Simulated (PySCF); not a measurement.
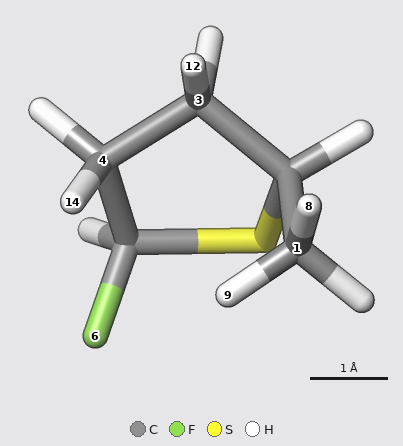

Fig. 1: The input geometry (stick view, seen at a tilt; atoms are numbered from 1 in the order of the input).

# C₅H₉FS: NMR shielding calculation

The run: NMR shielding calculation of C₅H₉FS, SMILES C[C@@H]1CC[C@H](F)S1. Method and program: GIAO PBE0/pcSseg-1 NMR shielding, non-relativistic, IEF-PCM chloroform (PySCF 2.14.0).

The geometry comes from this level: PBE0-D3(BJ)/def2-SVP. Figures and captions count atoms from 1; the log counts them from 0 in places.

Input:
```
{"job": {"xc": "PBE0", "basis": "pcSseg-1", "solvent": "chloroform", "kind": "nmr", "pop": false}, "charge": 0, "multiplicity": 1}
C      1.831662    -0.449114     0.214372
C      0.887862     0.443503    -0.575252
C     -0.223119     1.080994     0.256990
C     -1.265427     0.000061     0.531846
C     -1.335583    -0.969918    -0.656180
F     -1.159941    -2.258639    -0.200541
S     -0.048964    -0.493167    -1.842389
H      2.357732     0.130761     0.990649
H      1.288102    -1.272292     0.700845
H      2.585289    -0.900570    -0.446145
H      1.457453     1.213234    -1.118695
H      0.168850     1.515315     1.191263
H     -0.674695     1.898772    -0.325197
H     -0.982745    -0.613091     1.400482
H     -2.253510     0.428582     0.753271
H     -2.300663    -0.950050    -1.185515
```

The first line tells a small driver script what to run in PySCF; the rest is the geometry in Å.

Run on 1 CPU thread, shared host.

Run as:
```bash
OMP_NUM_THREADS=1 python <driver script> task.json out
```

What the program printed:
```
coarse grid: 13720 points
cycle   1  E = -693.3640295711  dE =  7.527e-01  |g| = 5.305e-01  |ddm| = 3.508e+00
cycle   2  E = -693.3343780531  dE =  2.965e-02  |g| = 7.066e-01  |ddm| = 7.646e-01
cycle   3  E = -693.4186786280  dE = -8.430e-02  |g| = 6.173e-02  |ddm| = 4.193e-01
cycle   4  E = -693.4193344492  dE = -6.558e-04  |g| = 2.908e-02  |ddm| = 6.971e-02
cycle   5  E = -693.4195109126  dE = -1.765e-04  |g| = 4.414e-03  |ddm| = 2.440e-02
cycle   6  E = -693.4195152584  dE = -4.346e-06  |g| = 1.621e-03  |ddm| = 7.017e-03
final grid: 127744 points
cycle   7  E = -693.4721626581  dE = -3.769e-05  |g| = 1.129e-02  |ddm| = 3.338e-02
cycle   8  E = -693.4721372381  dE =  2.542e-05  |g| = 1.543e-02  |ddm| = 2.401e-02
cycle   9  E = -693.4721936839  dE = -5.645e-05  |g| = 9.938e-04  |ddm| = 1.400e-02
cycle  10  E = -693.4721938746  dE = -1.907e-07  |g| = 2.765e-04  |ddm| = 1.025e-03
cycle  11  E = -693.4721938884  dE = -1.377e-08  |g| = 7.143e-05  |ddm| = 2.291e-04
cycle  12  E = -693.4721938893  dE = -8.663e-10  |g| = 2.406e-05  |ddm| = 7.928e-05
```

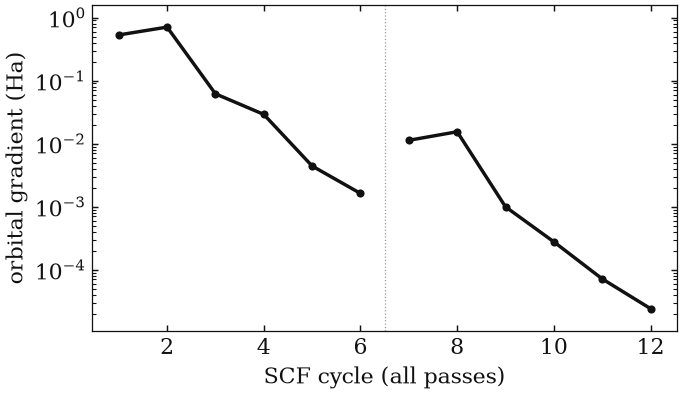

Fig. 2: Convergence of the self-consistent field: orbital gradient against the SCF cycle. The dotted line marks the change from a coarse to the final integration grid. The first 6 cycles use a coarse grid, the final grid takes over at cycle 7, and the field converges after 12 cycles in all.

```
converged SCF energy = -693.4721938893

GIAO shielding tensors (ppm)
atom      isotropic    diamagn.    paramagn.     s11        s22        s33       span
  0 C      159.888     247.123     -87.235    135.717    157.515    186.432     50.714
  1 C      133.861     249.100    -115.239    106.508    138.359    156.716     50.207
  2 C      143.720     247.020    -103.300    114.348    144.464    172.349     58.000
  3 C      145.614     247.992    -102.378    110.119    148.412    178.311     68.192
  4 C       76.197     245.013    -168.816     26.212     80.521    121.859     95.647
  5 F      325.424     474.672    -149.249    269.745    344.209    362.317     92.573
  6 S      377.402    1056.047    -678.645    183.976    358.303    589.926    405.950
  7 H       30.003      28.891       1.111     25.028     26.937     38.043     13.014
  8 H       29.799      29.606       0.193     25.156     30.373     33.868      8.712
  9 H       29.785      28.639       1.146     25.434     27.448     36.472     11.037
 10 H       27.988      30.745      -2.757     23.754     25.380     34.830     11.076
 11 H       29.255      30.056      -0.801     24.743     26.534     36.489     11.746
 12 H       29.418      30.162      -0.743     24.490     27.110     36.655     12.164
 13 H       28.998      29.922      -0.924     25.728     27.104     34.163      8.435
 14 H       28.610      28.611      -0.000     23.854     26.769     35.207     11.353
 15 H       24.913      28.131      -3.218     21.125     24.235     29.380      8.255
```

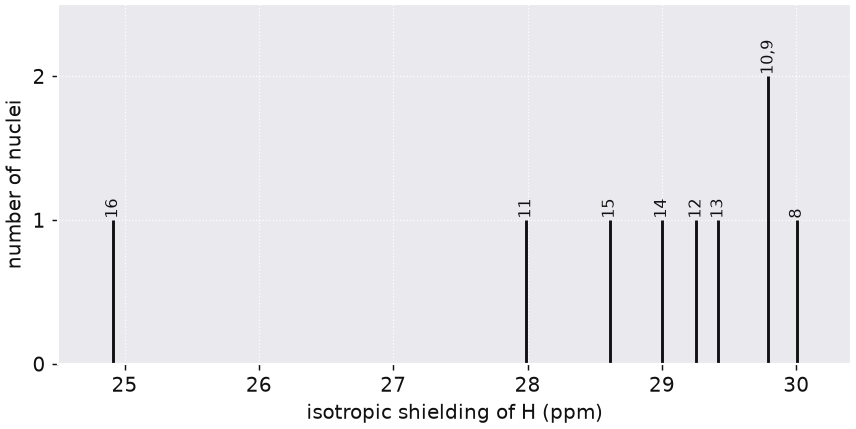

Fig. 3: Isotropic shieldings of the hydrogen nuclei in this fixed geometry, labelled by atom number; shielding grows to the right, so chemical shift grows to the left. The least shielded is H16 (24.9 ppm), the most shielded H8 (30.0 ppm).

Results in brief:

| quantity | value |
| --- | --- |
| outcome | converged |
| total energy | −693.472194 hartree |
| HOMO | −6.87 eV |
| LUMO | 0.81 eV |
| dipole moment | 3.24 D |
| isotropic shielding, C | 76.2 to 159.9 ppm |
| isotropic shielding, F | 325.4 ppm |
| isotropic shielding, S | 377.4 ppm |
| isotropic shielding, H | 24.9 to 30.0 ppm |
| wall time | 23 s |
| peak memory | 1 GiB |

Hardware: one thread of Intel Xeon. The machine was shared with other jobs.
